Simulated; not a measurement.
**CH4F2OSi: molecular dynamics (part 1 of 2)**

The run: molecular dynamics of CH4F2OSi. Method and program: RKS PBE0/6-31G.

It belongs to a series of runs on one base structure; here: dynamics from the start.

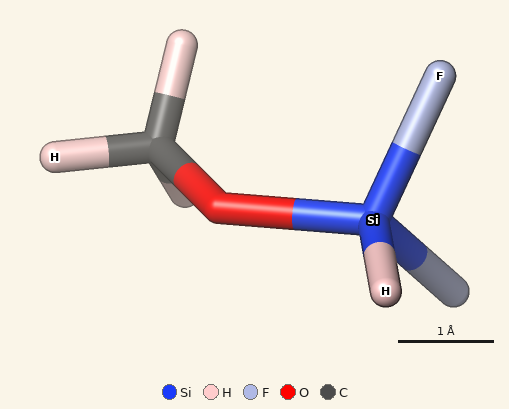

The starting structure (stick view, seen at a tilt). Bond lengths as drawn: C–H 1.09 Å, C–O 1.44 Å, F–Si 1.68 Å, H–Si 1.48 Å and O–Si 1.67 Å.

Key numbers:

- outcome: finished
- mean temperature over the second half: 144 K
- trajectory: 166 steps, 166 fs
- ensemble: nvt_langevin
- temperature in the input: 200.0 K
- time step: 1.0 fs
- potential energy (last step): −16448.0402 eV
- mean-field energy (last step): −16448.0402 eV
- largest force (length of the vector) (last step): 1.640 eV/Å
- hardware: 1 thread of Intel Xeon (Sapphire Rapids), 32 GiB of memory available, shared host
- wall time: 5.3 min
- peak memory: 0.14 GiB

Remarks:

So short a trajectory is not equilibrated. The logged temperature at the start can lie below the typed one, since it is counted over all degrees of freedom.

The input:
```yaml
crystal:
  periodic: [false, false, false]
  atoms:
    - { symbol: Si, position_ang: [-0.077279, -0.045762, 0.179508] }
    - { symbol: H, position_ang: [0.664062, 0.145449, 1.442357] }
    - { symbol: F, position_ang: [0.959786, -0.095349, -1.1389] }
    - { symbol: O, position_ang: [-1.185475, 1.197645, 0.010181] }
    - { symbol: C, position_ang: [-2.127334, 1.469036, -1.050448] }
    - { symbol: H, position_ang: [-2.862456, 0.661921, -1.126153] }
    - { symbol: H, position_ang: [-2.630351, 2.399627, -0.789987] }
    - { symbol: H, position_ang: [-1.60812, 1.586604, -2.006812] }
    - { symbol: F, position_ang: [-0.843132, -1.538272, 0.143055] }
basis:
  gaussian: { orbitals: "6-31G" }
hamiltonian:
  xc: pbe0
md:
  timestep: 1.0
  n_steps: 166
  ensemble: nvt_langevin
  temperature: 200.0
  initial_velocities: maxwell_boltzmann
  seed: 850089
  friction: 0.005
```

Run as:
```bash
dft run input.yaml --threads 1 --pin off --max-ram 2048MiB --backend cpu --events-out ev --progress --plain --runs-dir out
```

Output:
```
Engine: dft, x86_64-unknown-linux-gnu
Functional definition: PBE0
  parameter a = 0.25
  parameter kappa = 0.804
  parameter beta = 0.06672455060314922
  exchange = (1 - a)*pbe_x(kappa = kappa, mu = beta*pi^2/3) + a*exact_x
  correlation = pbe_c(beta = beta)
703 factors; integrals over basis functions are off by at most 1.6e-4 eV
mean field evaluation 1: about -16442.7573 eV, gradient 5.5e1 eV
mean field evaluation 2: about -16436.6177 eV, gradient 8.1e1 eV
mean field evaluation 4: about -16448.1534 eV, gradient 3.0e0 eV
mean field evaluation 8: about -16448.1649 eV, gradient 9.7e-3 eV
mean field -16448.16494408 eV, -604.4589127283 hartree, gradient 5.2e-5 eV, S^2 0.000000; 0 other end points of the search recorded, 0 dependent functions left out
the calculation of the forces begins
reference -16448.16496917 eV, -604.4589136502 hartree; 25, 25 occupied and 32, 32 virtual orbitals, 703 factors
md step     0: t =     0.00 fs  T =   177.8 K  F+E_penalty+E_count = -16448.16494408 eV  E_kin = 0.206816 eV  (23 SCF iters)
these checks for a lower state are left out or cut short: starts, cluster_reference, orbital_swaps, neighbouring_geometries, increment
703 factors; integrals over basis functions are off by at most 1.5e-4 eV
mean field evaluation 16: about -16448.1596 eV, gradient 2.0e-3 eV
mean field -16448.15608686 eV, -604.4585872316 hartree, gradient 2.3e-5 eV, S^2 0.000000; 0 other end points of the search recorded, 0 dependent functions left out
the calculation of the forces begins
reference -16448.15611193 eV, -604.4585881530 hartree; 25, 25 occupied and 32, 32 virtual orbitals, 703 factors
md step     1: t =     1.00 fs  T =   171.3 K  F+E_penalty+E_count = -16448.15608686 eV  E_kin = 0.199265 eV  (28 SCF iters)
[... from here on the SCF iterations and repeated set-up lines of each step are left out, up to the last step ...]
md step     2: t =     2.00 fs  T =   167.2 K  F+E_penalty+E_count = -16448.13205088 eV  E_kin = 0.194478 eV  (28 SCF iters)
md step     3: t =     3.00 fs  T =   151.9 K  F+E_penalty+E_count = -16448.10539923 eV  E_kin = 0.176680 eV  (28 SCF iters)
md step     4: t =     4.00 fs  T =   137.6 K  F+E_penalty+E_count = -16448.08551931 eV  E_kin = 0.160109 eV  (27 SCF iters)
md step     5: t =     5.00 fs  T =   119.5 K  F+E_penalty+E_count = -16448.06889514 eV  E_kin = 0.138997 eV  (28 SCF iters)
md step     6: t =     6.00 fs  T =    99.0 K  F+E_penalty+E_count = -16448.05227994 eV  E_kin = 0.115161 eV  (28 SCF iters)
md step     7: t =     7.00 fs  T =    89.7 K  F+E_penalty+E_count = -16448.03935533 eV  E_kin = 0.104365 eV  (27 SCF iters)
md step     8: t =     8.00 fs  T =    96.1 K  F+E_penalty+E_count = -16448.03849455 eV  E_kin = 0.111755 eV  (22 SCF iters)
md step     9: t =     9.00 fs  T =   107.8 K  F+E_penalty+E_count = -16448.05161666 eV  E_kin = 0.125382 eV  (28 SCF iters)
md step    10: t =    10.00 fs  T =   123.6 K  F+E_penalty+E_count = -16448.07006008 eV  E_kin = 0.143790 eV  (28 SCF iters)
md step    11: t =    11.00 fs  T =   130.6 K  F+E_penalty+E_count = -16448.08408985 eV  E_kin = 0.151924 eV  (27 SCF iters)
md step    12: t =    12.00 fs  T =   131.2 K  F+E_penalty+E_count = -16448.08795213 eV  E_kin = 0.152649 eV  (28 SCF iters)
md step    13: t =    13.00 fs  T =   125.5 K  F+E_penalty+E_count = -16448.08625781 eV  E_kin = 0.145954 eV  (28 SCF iters)
md step    14: t =    14.00 fs  T =   127.6 K  F+E_penalty+E_count = -16448.09015191 eV  E_kin = 0.148482 eV  (27 SCF iters)
md step    15: t =    15.00 fs  T =   127.7 K  F+E_penalty+E_count = -16448.09757791 eV  E_kin = 0.148563 eV  (27 SCF iters)
md step    16: t =    16.00 fs  T =   132.4 K  F+E_penalty+E_count = -16448.09861147 eV  E_kin = 0.154025 eV  (24 SCF iters)
md step    17: t =    17.00 fs  T =   124.1 K  F+E_penalty+E_count = -16448.09205646 eV  E_kin = 0.144316 eV  (27 SCF iters)
md step    18: t =    18.00 fs  T =   123.0 K  F+E_penalty+E_count = -16448.08668613 eV  E_kin = 0.143133 eV  (27 SCF iters)
md step    19: t =    19.00 fs  T =   127.6 K  F+E_penalty+E_count = -16448.08931217 eV  E_kin = 0.148431 eV  (27 SCF iters)
md step    20: t =    20.00 fs  T =   129.0 K  F+E_penalty+E_count = -16448.09588115 eV  E_kin = 0.150082 eV  (28 SCF iters)
md step    21: t =    21.00 fs  T =   132.5 K  F+E_penalty+E_count = -16448.09817210 eV  E_kin = 0.154156 eV  (28 SCF iters)
md step    22: t =    22.00 fs  T =   133.1 K  F+E_penalty+E_count = -16448.09192104 eV  E_kin = 0.154807 eV  (27 SCF iters)
md step    23: t =    23.00 fs  T =   116.5 K  F+E_penalty+E_count = -16448.08079636 eV  E_kin = 0.135488 eV  (27 SCF iters)
md step    24: t =    24.00 fs  T =   103.2 K  F+E_penalty+E_count = -16448.07270012 eV  E_kin = 0.120003 eV  (27 SCF iters)
md step    25: t =    25.00 fs  T =    99.1 K  F+E_penalty+E_count = -16448.06990929 eV  E_kin = 0.115275 eV  (27 SCF iters)
md step    26: t =    26.00 fs  T =    97.3 K  F+E_penalty+E_count = -16448.06908025 eV  E_kin = 0.113226 eV  (27 SCF iters)
md step    27: t =    27.00 fs  T =    94.6 K  F+E_penalty+E_count = -16448.06718747 eV  E_kin = 0.110033 eV  (28 SCF iters)
md step    28: t =    28.00 fs  T =    93.3 K  F+E_penalty+E_count = -16448.06530128 eV  E_kin = 0.108534 eV  (28 SCF iters)
md step    29: t =    29.00 fs  T =   100.8 K  F+E_penalty+E_count = -16448.06675676 eV  E_kin = 0.117265 eV  (27 SCF iters)
md step    30: t =    30.00 fs  T =   108.4 K  F+E_penalty+E_count = -16448.07366129 eV  E_kin = 0.126098 eV  (23 SCF iters)
md step    31: t =    31.00 fs  T =   106.6 K  F+E_penalty+E_count = -16448.08369674 eV  E_kin = 0.123974 eV  (27 SCF iters)
md step    32: t =    32.00 fs  T =   116.8 K  F+E_penalty+E_count = -16448.09249091 eV  E_kin = 0.135926 eV  (28 SCF iters)
md step    33: t =    33.00 fs  T =   116.0 K  F+E_penalty+E_count = -16448.09660693 eV  E_kin = 0.134936 eV  (27 SCF iters)
md step    34: t =    34.00 fs  T =   133.3 K  F+E_penalty+E_count = -16448.09842207 eV  E_kin = 0.155100 eV  (24 SCF iters)
md step    35: t =    35.00 fs  T =   130.3 K  F+E_penalty+E_count = -16448.10087832 eV  E_kin = 0.151528 eV  (27 SCF iters)
md step    36: t =    36.00 fs  T =   136.8 K  F+E_penalty+E_count = -16448.10660798 eV  E_kin = 0.159181 eV  (28 SCF iters)
md step    37: t =    37.00 fs  T =   131.5 K  F+E_penalty+E_count = -16448.11279190 eV  E_kin = 0.153005 eV  (27 SCF iters)
md step    38: t =    38.00 fs  T =   128.3 K  F+E_penalty+E_count = -16448.11487392 eV  E_kin = 0.149208 eV  (27 SCF iters)
md step    39: t =    39.00 fs  T =   128.7 K  F+E_penalty+E_count = -16448.11368324 eV  E_kin = 0.149683 eV  (27 SCF iters)
md step    40: t =    40.00 fs  T =   129.8 K  F+E_penalty+E_count = -16448.11215706 eV  E_kin = 0.151008 eV  (27 SCF iters)
md step    41: t =    41.00 fs  T =   127.3 K  F+E_penalty+E_count = -16448.11152531 eV  E_kin = 0.148085 eV  (28 SCF iters)
md step    42: t =    42.00 fs  T =   133.2 K  F+E_penalty+E_count = -16448.11090272 eV  E_kin = 0.155001 eV  (28 SCF iters)
md step    43: t =    43.00 fs  T =   117.4 K  F+E_penalty+E_count = -16448.10704242 eV  E_kin = 0.136631 eV  (27 SCF iters)
md step    44: t =    44.00 fs  T =   104.5 K  F+E_penalty+E_count = -16448.09697800 eV  E_kin = 0.121556 eV  (28 SCF iters)
md step    45: t =    45.00 fs  T =    98.7 K  F+E_penalty+E_count = -16448.08470758 eV  E_kin = 0.114825 eV  (28 SCF iters)
md step    46: t =    46.00 fs  T =    94.2 K  F+E_penalty+E_count = -16448.07804384 eV  E_kin = 0.109635 eV  (23 SCF iters)
md step    47: t =    47.00 fs  T =    91.6 K  F+E_penalty+E_count = -16448.07670925 eV  E_kin = 0.106520 eV  (26 SCF iters)
md step    48: t =    48.00 fs  T =    94.5 K  F+E_penalty+E_count = -16448.07829939 eV  E_kin = 0.109907 eV  (26 SCF iters)
md step    49: t =    49.00 fs  T =    99.7 K  F+E_penalty+E_count = -16448.08233532 eV  E_kin = 0.116004 eV  (27 SCF iters)
md step    50: t =    50.00 fs  T =   101.1 K  F+E_penalty+E_count = -16448.08921240 eV  E_kin = 0.117580 eV  (27 SCF iters)
md step    51: t =    51.00 fs  T =   100.7 K  F+E_penalty+E_count = -16448.09772961 eV  E_kin = 0.117140 eV  (28 SCF iters)
md step    52: t =    52.00 fs  T =   119.4 K  F+E_penalty+E_count = -16448.10360046 eV  E_kin = 0.138949 eV  (24 SCF iters)
md step    53: t =    53.00 fs  T =   125.9 K  F+E_penalty+E_count = -16448.10438364 eV  E_kin = 0.146511 eV  (27 SCF iters)
md step    54: t =    54.00 fs  T =   126.4 K  F+E_penalty+E_count = -16448.10095334 eV  E_kin = 0.147087 eV  (27 SCF iters)
md step    55: t =    55.00 fs  T =   119.4 K  F+E_penalty+E_count = -16448.09605490 eV  E_kin = 0.138936 eV  (28 SCF iters)
md step    56: t =    56.00 fs  T =   123.1 K  F+E_penalty+E_count = -16448.09203142 eV  E_kin = 0.143224 eV  (27 SCF iters)
md step    57: t =    57.00 fs  T =   122.6 K  F+E_penalty+E_count = -16448.08824119 eV  E_kin = 0.142615 eV  (27 SCF iters)
md step    58: t =    58.00 fs  T =   115.8 K  F+E_penalty+E_count = -16448.08497524 eV  E_kin = 0.134731 eV  (27 SCF iters)
md step    59: t =    59.00 fs  T =   115.9 K  F+E_penalty+E_count = -16448.08349821 eV  E_kin = 0.134872 eV  (27 SCF iters)
md step    60: t =    60.00 fs  T =   116.6 K  F+E_penalty+E_count = -16448.08430950 eV  E_kin = 0.135695 eV  (28 SCF iters)
md step    61: t =    61.00 fs  T =   122.5 K  F+E_penalty+E_count = -16448.08419534 eV  E_kin = 0.142538 eV  (27 SCF iters)
md step    62: t =    62.00 fs  T =   119.9 K  F+E_penalty+E_count = -16448.08075967 eV  E_kin = 0.139457 eV  (27 SCF iters)
md step    63: t =    63.00 fs  T =   128.0 K  F+E_penalty+E_count = -16448.07805448 eV  E_kin = 0.148954 eV  (27 SCF iters)
md step    64: t =    64.00 fs  T =   125.6 K  F+E_penalty+E_count = -16448.08042619 eV  E_kin = 0.146064 eV  (27 SCF iters)
md step    65: t =    65.00 fs  T =   120.6 K  F+E_penalty+E_count = -16448.08559943 eV  E_kin = 0.140276 eV  (28 SCF iters)
md step    66: t =    66.00 fs  T =   127.7 K  F+E_penalty+E_count = -16448.08764143 eV  E_kin = 0.148505 eV  (27 SCF iters)
md step    67: t =    67.00 fs  T =   121.6 K  F+E_penalty+E_count = -16448.08072827 eV  E_kin = 0.141467 eV  (28 SCF iters)
md step    68: t =    68.00 fs  T =   112.8 K  F+E_penalty+E_count = -16448.07029986 eV  E_kin = 0.131248 eV  (28 SCF iters)
md step    69: t =    69.00 fs  T =   108.6 K  F+E_penalty+E_count = -16448.06790823 eV  E_kin = 0.126325 eV  (28 SCF iters)
md step    70: t =    70.00 fs  T =   115.1 K  F+E_penalty+E_count = -16448.07732762 eV  E_kin = 0.133916 eV  (24 SCF iters)
md step    71: t =    71.00 fs  T =   128.1 K  F+E_penalty+E_count = -16448.09001807 eV  E_kin = 0.148986 eV  (27 SCF iters)
md step    72: t =    72.00 fs  T =   140.4 K  F+E_penalty+E_count = -16448.09574975 eV  E_kin = 0.163351 eV  (27 SCF iters)
md step    73: t =    73.00 fs  T =   147.3 K  F+E_penalty+E_count = -16448.09193943 eV  E_kin = 0.171356 eV  (28 SCF iters)
md step    74: t =    74.00 fs  T =   140.0 K  F+E_penalty+E_count = -16448.08360078 eV  E_kin = 0.162817 eV  (27 SCF iters)
md step    75: t =    75.00 fs  T =   130.7 K  F+E_penalty+E_count = -16448.07714485 eV  E_kin = 0.152028 eV  (27 SCF iters)
md step    76: t =    76.00 fs  T =   133.6 K  F+E_penalty+E_count = -16448.07611208 eV  E_kin = 0.155404 eV  (28 SCF iters)
md step    77: t =    77.00 fs  T =   138.3 K  F+E_penalty+E_count = -16448.07715506 eV  E_kin = 0.160910 eV  (28 SCF iters)
md step    78: t =    78.00 fs  T =   137.1 K  F+E_penalty+E_count = -16448.07603658 eV  E_kin = 0.159449 eV  (28 SCF iters)
md step    79: t =    79.00 fs  T =   139.0 K  F+E_penalty+E_count = -16448.07673258 eV  E_kin = 0.161681 eV  (27 SCF iters)
md step    80: t =    80.00 fs  T =   143.5 K  F+E_penalty+E_count = -16448.08342115 eV  E_kin = 0.166928 eV  (28 SCF iters)
md step    81: t =    81.00 fs  T =   147.3 K  F+E_penalty+E_count = -16448.09096726 eV  E_kin = 0.171409 eV  (27 SCF iters)
md step    82: t =    82.00 fs  T =   155.8 K  F+E_penalty+E_count = -16448.09334355 eV  E_kin = 0.181266 eV  (27 SCF iters)
md step    83: t =    83.00 fs  T =   157.4 K  F+E_penalty+E_count = -16448.09178809 eV  E_kin = 0.183122 eV  (26 SCF iters)
md step    84: t =    84.00 fs  T =   158.9 K  F+E_penalty+E_count = -16448.09112639 eV  E_kin = 0.184881 eV  (28 SCF iters)
md step    85: t =    85.00 fs  T =   143.3 K  F+E_penalty+E_count = -16448.09378791 eV  E_kin = 0.166706 eV  (28 SCF iters)
md step    86: t =    86.00 fs  T =   157.7 K  F+E_penalty+E_count = -16448.09817893 eV  E_kin = 0.183469 eV  (28 SCF iters)
md step    87: t =    87.00 fs  T =   153.7 K  F+E_penalty+E_count = -16448.09172735 eV  E_kin = 0.178800 eV  (28 SCF iters)
md step    88: t =    88.00 fs  T =   125.1 K  F+E_penalty+E_count = -16448.07224486 eV  E_kin = 0.145488 eV  (24 SCF iters)
md step    89: t =    89.00 fs  T =   114.4 K  F+E_penalty+E_count = -16448.05748379 eV  E_kin = 0.133075 eV  (28 SCF iters)
md step    90: t =    90.00 fs  T =   114.6 K  F+E_penalty+E_count = -16448.05997357 eV  E_kin = 0.133361 eV  (28 SCF iters)
md step    91: t =    91.00 fs  T =   119.9 K  F+E_penalty+E_count = -16448.07149156 eV  E_kin = 0.139486 eV  (28 SCF iters)
md step    92: t =    92.00 fs  T =   127.1 K  F+E_penalty+E_count = -16448.07945009 eV  E_kin = 0.147854 eV  (28 SCF iters)
md step    93: t =    93.00 fs  T =   130.9 K  F+E_penalty+E_count = -16448.08125906 eV  E_kin = 0.152243 eV  (28 SCF iters)
md step    94: t =    94.00 fs  T =   133.8 K  F+E_penalty+E_count = -16448.08614886 eV  E_kin = 0.155597 eV  (28 SCF iters)
md step    95: t =    95.00 fs  T =   141.0 K  F+E_penalty+E_count = -16448.09324356 eV  E_kin = 0.163974 eV  (28 SCF iters)
md step    96: t =    96.00 fs  T =   140.0 K  F+E_penalty+E_count = -16448.09259461 eV  E_kin = 0.162893 eV  (28 SCF iters)
md step    97: t =    97.00 fs  T =   131.1 K  F+E_penalty+E_count = -16448.07859979 eV  E_kin = 0.152515 eV  (27 SCF iters)
md step    98: t =    98.00 fs  T =   122.7 K  F+E_penalty+E_count = -16448.05817479 eV  E_kin = 0.142749 eV  (28 SCF iters)
md step    99: t =    99.00 fs  T =   118.2 K  F+E_penalty+E_count = -16448.04827377 eV  E_kin = 0.137538 eV  (28 SCF iters)
md step   100: t =   100.00 fs  T =   126.1 K  F+E_penalty+E_count = -16448.05414226 eV  E_kin = 0.146715 eV  (27 SCF iters)
md step   101: t =   101.00 fs  T =   134.8 K  F+E_penalty+E_count = -16448.06095991 eV  E_kin = 0.156813 eV  (27 SCF iters)
md step   102: t =   102.00 fs  T =   135.6 K  F+E_penalty+E_count = -16448.05791605 eV  E_kin = 0.157776 eV  (27 SCF iters)
md step   103: t =   103.00 fs  T =   132.5 K  F+E_penalty+E_count = -16448.05343964 eV  E_kin = 0.154143 eV  (28 SCF iters)
md step   104: t =   104.00 fs  T =   131.3 K  F+E_penalty+E_count = -16448.05832094 eV  E_kin = 0.152741 eV  (28 SCF iters)
md step   105: t =   105.00 fs  T =   138.2 K  F+E_penalty+E_count = -16448.06902709 eV  E_kin = 0.160793 eV  (28 SCF iters)
md step   106: t =   106.00 fs  T =   137.8 K  F+E_penalty+E_count = -16448.07136173 eV  E_kin = 0.160294 eV  (24 SCF iters)
md step   107: t =   107.00 fs  T =   135.7 K  F+E_penalty+E_count = -16448.06488045 eV  E_kin = 0.157886 eV  (29 SCF iters)
md step   108: t =   108.00 fs  T =   139.8 K  F+E_penalty+E_count = -16448.05768550 eV  E_kin = 0.162678 eV  (27 SCF iters)
md step   109: t =   109.00 fs  T =   137.0 K  F+E_penalty+E_count = -16448.05417684 eV  E_kin = 0.159411 eV  (28 SCF iters)
md step   110: t =   110.00 fs  T =   132.8 K  F+E_penalty+E_count = -16448.05332855 eV  E_kin = 0.154507 eV  (28 SCF iters)
md step   111: t =   111.00 fs  T =   127.5 K  F+E_penalty+E_count = -16448.04665347 eV  E_kin = 0.148370 eV  (28 SCF iters)
md step   112: t =   112.00 fs  T =   125.1 K  F+E_penalty+E_count = -16448.03042771 eV  E_kin = 0.145501 eV  (28 SCF iters)
md step   113: t =   113.00 fs  T =   112.2 K  F+E_penalty+E_count = -16448.01440265 eV  E_kin = 0.130535 eV  (28 SCF iters)
md step   114: t =   114.00 fs  T =   120.6 K  F+E_penalty+E_count = -16448.01293050 eV  E_kin = 0.140305 eV  (27 SCF iters)
md step   115: t =   115.00 fs  T =   136.9 K  F+E_penalty+E_count = -16448.02707312 eV  E_kin = 0.159250 eV  (28 SCF iters)
md step   116: t =   116.00 fs  T =   153.0 K  F+E_penalty+E_count = -16448.04364515 eV  E_kin = 0.178001 eV  (28 SCF iters)
md step   117: t =   117.00 fs  T =   152.0 K  F+E_penalty+E_count = -16448.05597302 eV  E_kin = 0.176778 eV  (28 SCF iters)
md step   118: t =   118.00 fs  T =   163.3 K  F+E_penalty+E_count = -16448.06659580 eV  E_kin = 0.190000 eV  (28 SCF iters)
md step   119: t =   119.00 fs  T =   162.1 K  F+E_penalty+E_count = -16448.07800631 eV  E_kin = 0.188562 eV  (28 SCF iters)
md step   120: t =   120.00 fs  T =   179.7 K  F+E_penalty+E_count = -16448.09122568 eV  E_kin = 0.209001 eV  (28 SCF iters)
md step   121: t =   121.00 fs  T =   199.8 K  F+E_penalty+E_count = -16448.10017341 eV  E_kin = 0.232388 eV  (28 SCF iters)
md step   122: t =   122.00 fs  T =   192.6 K  F+E_penalty+E_count = -16448.09729119 eV  E_kin = 0.224083 eV  (28 SCF iters)
md step   123: t =   123.00 fs  T =   187.0 K  F+E_penalty+E_count = -16448.08671436 eV  E_kin = 0.217490 eV  (28 SCF iters)
md step   124: t =   124.00 fs  T =   190.5 K  F+E_penalty+E_count = -16448.07648745 eV  E_kin = 0.221642 eV  (24 SCF iters)
md step   125: t =   125.00 fs  T =   186.2 K  F+E_penalty+E_count = -16448.06727439 eV  E_kin = 0.216591 eV  (27 SCF iters)
md step   126: t =   126.00 fs  T =   182.9 K  F+E_penalty+E_count = -16448.05321682 eV  E_kin = 0.212757 eV  (27 SCF iters)
```
